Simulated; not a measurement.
**C₄H₁₂OSi: density, localisation and related maps**

```xyz
18

Si   -1.7264   -0.2993    0.8011
C     0.3183   -0.4997    1.2304
H    -2.4520    0.9605    1.1289
H    -2.3336   -1.4030    0.0047
H    -1.8539   -0.9506    2.1710
O    -1.1847    0.5324   -0.7801
C     0.0879    0.3176   -0.6377
C     0.9318    1.5522   -0.4763
C     0.6723   -0.8007   -1.4576
H     1.3504   -0.3761    0.9016
H     0.2358    0.0879    2.1496
H     0.2089   -1.5653    1.4495
H     0.5470    2.1778    0.3281
H     1.9895    1.3412   -0.3198
H     0.8160    2.1130   -1.4097
H     0.5980   -0.4754   -2.5008
H     1.7174   -1.0056   -1.2276
H     0.0771   -1.7072   -1.3552
```

A transition-state structure; geometry: PBE0-D4/def2-TZVP.

Level of theory: RKS PBE0-D4/def2-TZVPP.

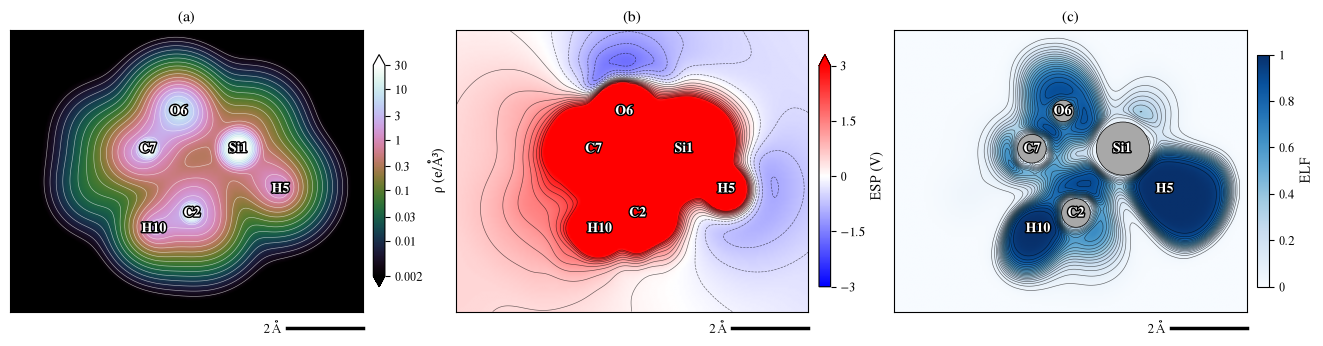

Figure 1. (a) total electron density; (b) electrostatic potential; (c) ELF on the plane of atoms Si1, C2 and H10. Grey discs cover the atomic cores in the ELF map.

**What does the map show?**

Atoms in the plane: Si, C, H and O. C–O (1.30 Å): ρ at the midpoint is about 2.7 e/Å³; the ELF peaks at about 0.90 between the atoms (a short, strongly polar bond). Si–O (1.87 Å): ρ at the midpoint is about 0.71 e/Å³; the ELF peaks at about 0.85 between the atoms: a polar covalent bond. C–Si (2.10 Å): ρ is about 0.55 e/Å³ halfway, with its minimum of 0.47 e/Å³ about 1.3 Å from C; the ELF peaks at about 0.90 between the atoms, as expected for localised, covalent bonding. C–H (1.09 Å): ρ at the midpoint is about 2 e/Å³; the ELF climbs to about 1 towards the hydrogen, as it does in any bond to H; an ordinary covalent bond to hydrogen. The ELF also peaks beside O6, away from the bonds: lone-pair regions. In this plane, outside the dense part of the molecule, the potential is most negative (−1.7 V) near O6.

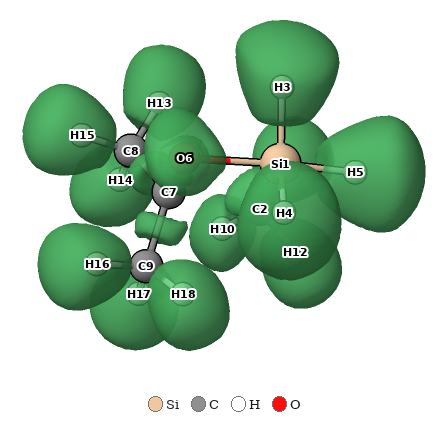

Figure 2. Isosurface of the electron localisation function at 0.8 (green), seen at a tilt. Core shells and regions of very low density are left out.

**Where are the electrons localised?**

The surface consists of two regions between bonded C–C atoms (shared pairs), one region between bonded C–O atoms (shared pairs), one region between bonded C–Si atoms (shared pairs), twelve regions around hydrogen nuclei and one region wrapped around O (its lone pairs, merged into a ring or cap).


 C–C (1.50 Å): the ELF peaks at about 0.95 between the atoms; a covalent bond.

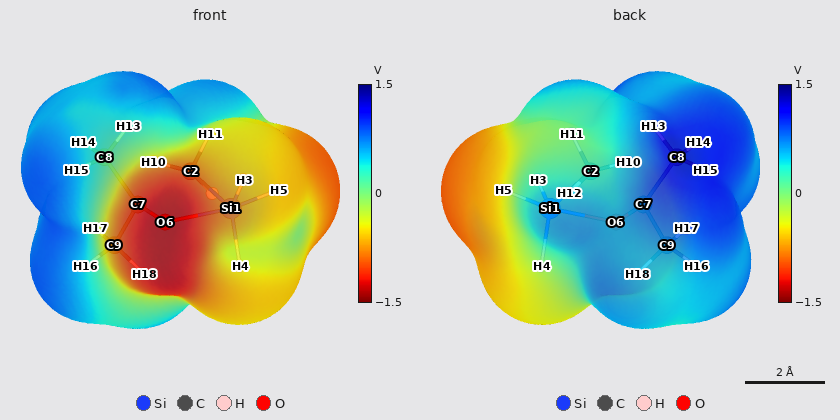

Figure 3. The molecular electrostatic potential painted on the density surface at 0.001 e/bohr³, seen from the front and from behind; the colour scale runs from red (negative) to blue (positive).

**Which sites attract a positive test charge, and which a negative one?**

A positive charge is drawn to the negative regions and a negative charge to the positive ones. The most negative region (about −1.3 V, or −30 kcal/mol for a unit charge) lies over O6, the most positive (about +1.2 V, or +28 kcal/mol for a unit charge) over H10, H14 and H17. O6 is a likely acceptor of a hydrogen bond.

Cost: the PBE0-D4/def2-TZVPP run behind this (18 atoms in its input) needed 2.3 s of wall time on one NVIDIA H100 GPU, with 4 threads of AMD EPYC 7R13. The command was `dft run in.yaml --threads 4 --pin off --events-out ev --progress --plain --max-ram 46080MiB --backend cuda --devices 0, --max-vram 37GiB`. The host and GPU were shared, and the program was a development build.
